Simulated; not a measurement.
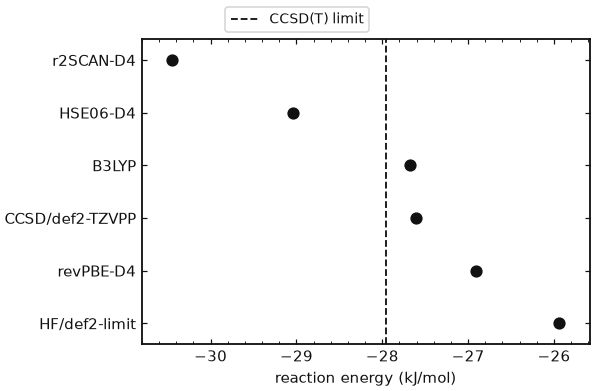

Electronic reaction energy of AlSiH₃ClF (F[SiH2][AlH][Cl]) + C₂H₉PSi (CC[SiH2]P) → AlSiPH₅Cl (P[SiH2][AlH][Cl]) + C₂H₇FSi (CC[SiH2]F) (SMILES in brackets) at several levels (functionals in def2-TZVPP unless a basis is named), isolated molecules at PBE0-D4 triple-zeta geometries, minima by their frequencies, no zero-point or thermal terms. The line is frozen-core CCSD(T) at the basis limit (MP2 extrapolated from triple and quadruple zeta, plus CCSD(T) less MP2 in a smaller set). No dispersion term is added to B3LYP. The distance of CCSD/def2-TZVPP to the limit includes basis error.

Which level comes closest to the line (CCSD(T) limit), and which misses most?

Answer. Closest B3LYP (−27.7 kJ/mol), against −28.0 kJ/mol; farthest r2SCAN-D4 (−30.4 kJ/mol).

Give the values.

Answer.
```tsv
level	kJ/mol	less CCSD(T) limit
r2SCAN-D4	−30.4	−2.5
HSE06-D4	−29.0	−1.1
B3LYP	−27.7	0.3
CCSD/def2-TZVPP	−27.6	0.3
revPBE-D4	−26.9	1.0
HF/def2-limit	−25.9	2.0
CCSD(T) limit	−28.0	0.0
```

Note: one conformer of each flexible molecule.
